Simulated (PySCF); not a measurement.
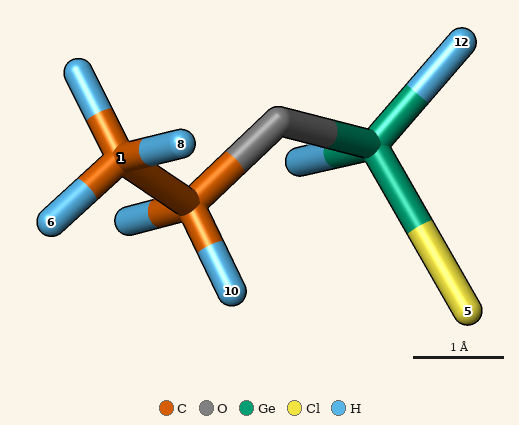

The structure as given in the input (stick view, seen at a tilt; atoms are numbered from 1 in the order of the input). Sticks mark near contacts.

C₂H₇ClGeO: excited-state calculation

- system: C₂H₇ClGeO
- method: TDDFT B3LYP/def2-SVPD, vertical, gas phase, core orbitals frozen in the response (PySCF 2.14.0)

The geometry comes from this level: PBE0-D3(BJ)/def2-SVP.

Input
```
{"job": {"kind": "uv", "xc": "B3LYP", "basis": "def2-SVPD", "dynamic": true, "nstates": 6, "ntriplets": 0}, "charge": 0, "multiplicity": 1}
C     -2.197273    -1.484883     0.039844
C     -0.839901    -1.931957    -0.446768
O      0.138726    -1.515232     0.483710
Ge     1.850381    -1.830876     0.197743
Cl     2.125240    -3.968239    -0.004195
H     -2.984568    -1.796433    -0.663057
H     -2.229261    -0.389573     0.138791
H     -2.414133    -1.922691     1.025367
H     -0.633504    -1.501831    -1.447378
H     -0.814601    -3.031972    -0.560267
H      2.301265    -1.211731    -1.134378
H      2.580803    -1.347324     1.449017
```

The first line tells a small driver script what to run in PySCF; the rest is the geometry in Å.

Hardware: 1 CPU thread, shared host.

Run as:
```bash
OMP_NUM_THREADS=1 python <driver script> task.json out
```

Log
```
coarse grid: 46576 points
cycle   1  E = -2692.3284714841  dE = -2.678e-01  |g| = 8.667e-01  |ddm| = 4.525e+00
cycle   2  E = -2691.9144497112  dE =  4.140e-01  |g| = 1.685e+00  |ddm| = 2.751e+00
cycle   3  E = -2692.4541329886  dE = -5.397e-01  |g| = 2.377e-01  |ddm| = 1.924e+00
cycle   4  E = -2692.4650242572  dE = -1.089e-02  |g| = 6.175e-02  |ddm| = 3.273e-01
cycle   5  E = -2692.4657495584  dE = -7.253e-04  |g| = 1.160e-02  |ddm| = 8.848e-02
cycle   6  E = -2692.4657842845  dE = -3.473e-05  |g| = 3.428e-03  |ddm| = 2.402e-02
cycle   7  E = -2692.4657870462  dE = -2.762e-06  |g| = 7.176e-04  |ddm| = 4.808e-03
final grid: 96016 points
cycle   8  E = -2692.4657403025  dE =  1.219e-08  |g| = 8.573e-04  |ddm| = 5.065e-03
cycle   9  E = -2692.4657401654  dE =  1.371e-07  |g| = 1.143e-03  |ddm| = 2.353e-03
cycle  10  E = -2692.4657404856  dE = -3.201e-07  |g| = 1.924e-04  |ddm| = 1.344e-03
cycle  11  E = -2692.4657404928  dE = -7.232e-09  |g| = 2.138e-05  |ddm| = 2.013e-04
cycle  12  E = -2692.4657404929  dE = -8.140e-11  |g| = 2.802e-06  |ddm| = 2.969e-05
```

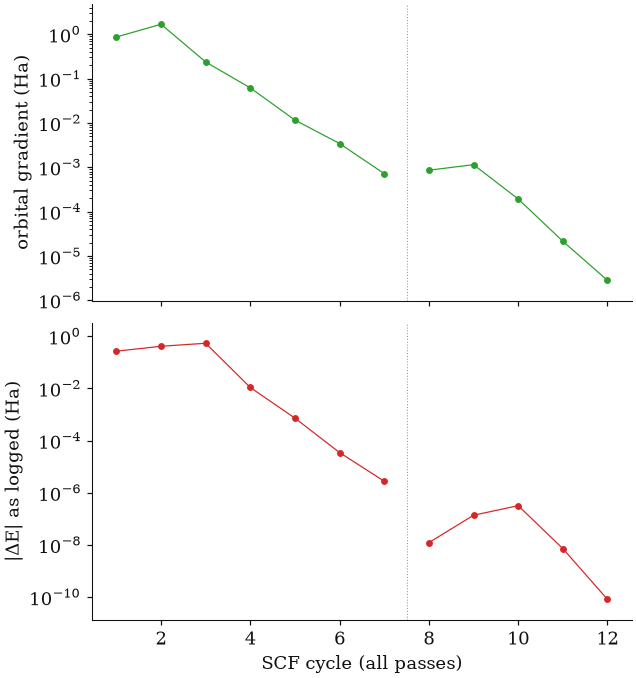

Convergence of the self-consistent field: orbital gradient and size of the energy change against the SCF cycle. The dotted line marks the change from a coarse to the final integration grid. The first 7 cycles use a coarse grid, the final grid takes over at cycle 8, and the field converges after 12 cycles in all.

```
converged SCF energy = -2692.4657404929

Static polarisability (au): isotropic 74.741, principal 65.300 73.602 85.322

Singlet excitations
state   eV       nm        f      main configurations
  1   6.4549    192.1   0.02102   H->L 0.95
  2   6.8364    181.4   0.00348   H->L+1 0.85, H-1->L 0.11
  3   6.9028    179.6   0.01861   H-1->L 0.74, H->L+1 0.10
  4   7.0693    175.4   0.02703   H-2->L 0.85
  5   7.2359    171.3   0.02321   H->L+2 0.85
  6   7.4770    165.8   0.01624   H-1->L+1 0.75, H-3->L 0.20
```

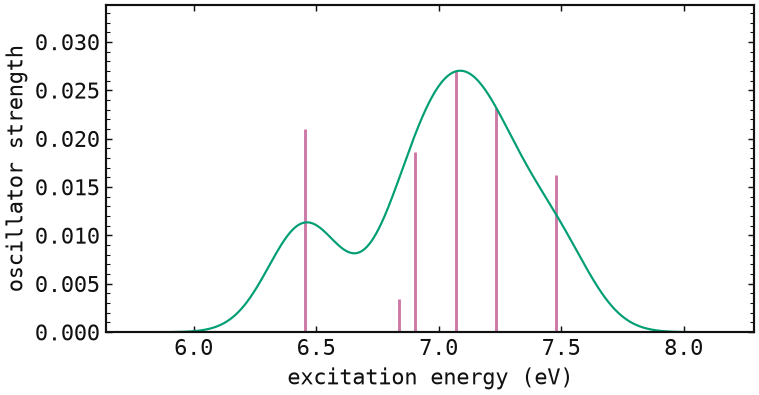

Computed excitations as sticks (degenerate states added up, dark ones marked on the axis), with a Gaussian envelope of 0.35 eV full width at half maximum, scaled to the tallest. Of the 6 states the lowest lies at 6.45 eV (f = 0.021); the strongest line is at 7.07 eV, or 175 nm (f = 0.027).

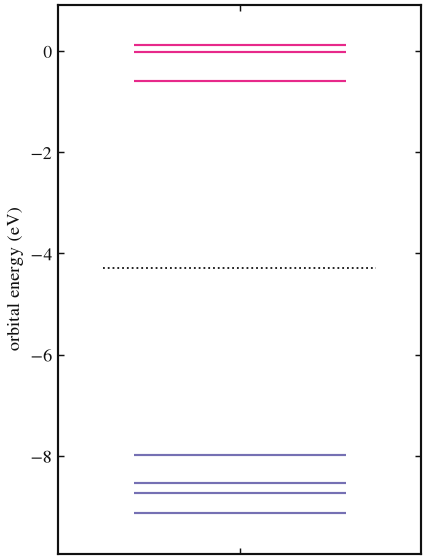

Orbital energies near the frontier; the dotted line parts filled from empty levels, and levels within 0.02 eV of each other stand side by side. Highest filled −7.99 eV, lowest empty −0.59 eV, 7.40 eV apart.

Key numbers

| quantity | value |
| --- | --- |
| outcome | converged |
| total energy | −2692.465740 hartree |
| HOMO | −7.99 eV |
| LUMO | −0.59 eV |
| dipole moment | 1.64 D |
| mean polarisability | 74.74 a.u. |
| lowest excitation | 6.45 eV |
| wall time | 58 s |
| peak memory | 0.83 GiB |

Notes

Spin–orbit coupling is left out, which matters for the heavy atoms.

Hardware: one thread of Intel Xeon at 2.5 GHz. The machine was shared with other jobs.
